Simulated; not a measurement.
# Calculations on BN₂H₆F

### Relaxation

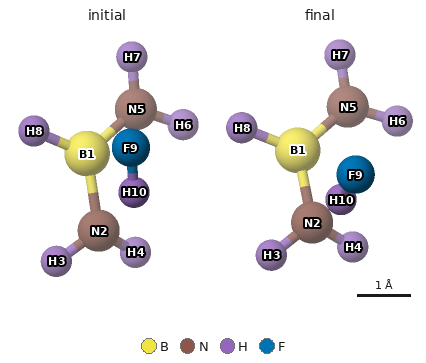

The structure of BN2H6F before (left) and after (right) a relaxation, at one scale.

The picture is a ball-and-stick view, seen from a free direction.

The run was meant to prepare an end point of a later path (reaction) calculation, from a guessed geometry; whether the relaxed structure still is that end point isn't judged here.

These are results of an electronic-structure code, RKS B3LYP-D4/6-31G*, not measurements. Set-up: no spin polarisation; force threshold 0.03 eV/Å; at most 50 steps.

What changed between the two?

The energy falls by 6.29 kcal/mol in 6 accepted moves (7 points after the start). Largest force component: 1.7 eV/Å at the start, 0.023 eV/Å at the end. The line search rejected the trial step at point 5 of the run, counted from 0. The atom that moves furthest after the best rigid fit is F9 (0.60 Å). Largest moves by element: F 0.60 Å, H 0.34 Å, N 0.23 Å, B 0.14 Å. Among the contacts that change: B1–N2 1.499 → 1.446 Å, F9–H10 0.933 → 0.958 Å, B1–N5 1.407 → 1.402 Å. Cost: 23 s on 1 thread of Arm Neoverse V1, on a shared host, peak memory 0.14 GiB.

Limits of the set-up: the start holds two separate molecules, 2.2 Å apart at their closest, whose relative position is a soft coordinate.

### Relaxation

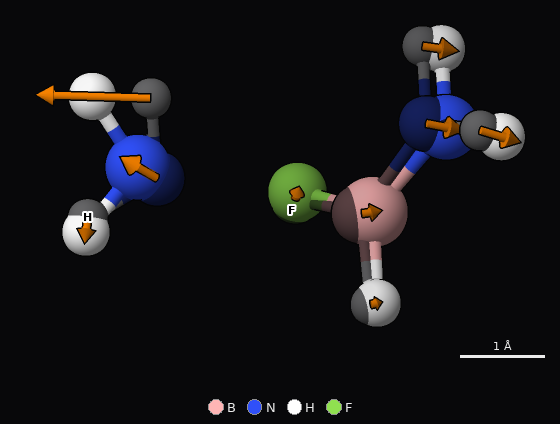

A relaxation of BN2H6F. The starting structure is drawn faded, the final one solid; orange arrows show the displacements, 2 times their true length. The two geometries are superimposed by the best rigid fit.

The picture is a ball-and-stick view, seen at a tilt.

The run was meant to prepare an end point of a later path (reaction) calculation, from a guessed geometry; whether the relaxed structure still is that end point isn't judged here.

These are results of RKS B3LYP-D4/6-31G*, not measurements. (no spin polarisation; force threshold 0.03 eV/Å; at most 50 steps)

**What happened in the run?**

The energy falls by 0.87 kcal/mol in 11 accepted moves (12 points after the start). Largest force component: 0.71 eV/Å at the start, 0.018 eV/Å at the end. The line search rejected the trial step at point 2 of the run, counted from 0. An H atom moves most after the best rigid fit: 0.71 Å. Largest moves by element: H 0.71 Å, N 0.29 Å, B 0.14 Å, F 0.10 Å. Among the contacts that change: H–N 1.035 → 1.018 Å, B–F 1.340 → 1.353 Å, B–N 1.402 → 1.395 Å. Cost: 34 s on 1 thread of Arm Neoverse V1 (shared host), peak memory 0.14 GiB.

### Path

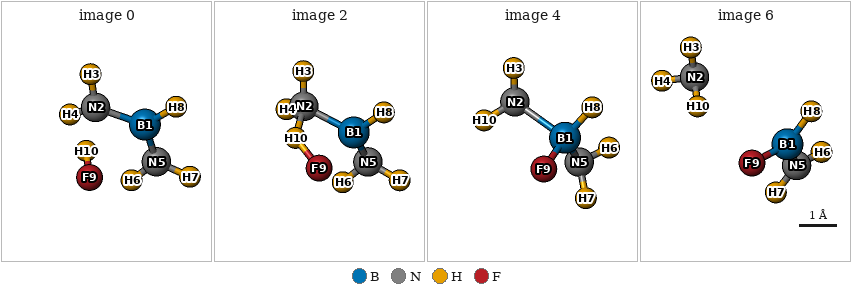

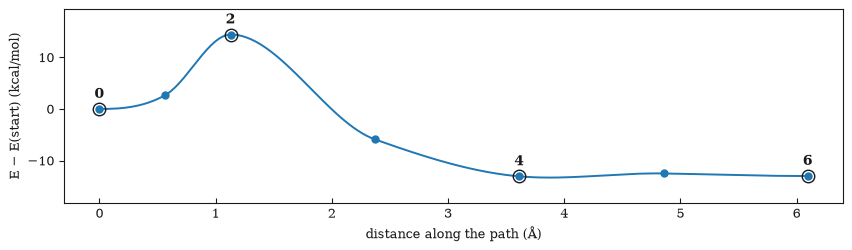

A search for the minimum-energy path of BN$_{2}$H$_{6}$F by the nudged elastic band. Images are numbered from 0 (start) to 6 (end). Style: ball-and-stick. Shown from a free direction.

The calculation used RKS B3LYP-D4/6-31G*. Run with 5 movable images; climbing image; force threshold 0.05 eV/Å; iteration limit 60; starting path through a guess of the saddle point.

> Read off the barrier and say what moves.

The path has more than one stage, and so few images may leave a stage unresolved. Breaking: B1–N2 (1.45 → 1.55 at the top → 3.16 Å), F9–H10 (0.96 → 1.18 at the top → 2.19 Å). Forming: B1–F9 (2.96 → 1.88 at the top → 1.35 Å), N2–H10 (1.78 → 1.26 at the top → 1.02 Å). The highest point, image 2, lies 14.4 kcal/mol above the start and 27.4 kcal/mol above the end; the end is at −13.0 kcal/mol relative to the start. The band converged in 28 iterations. The largest component of the band force went from 17 to 0.046 eV/Å. The climbing image converged on the top of the path. Its vibrational analysis gives one imaginary mode (913i cm⁻¹), as a transition state must have.

Cost: 5.7 min on 1 thread of Arm Neoverse V1 (shared host), peak memory 0.14 GiB.
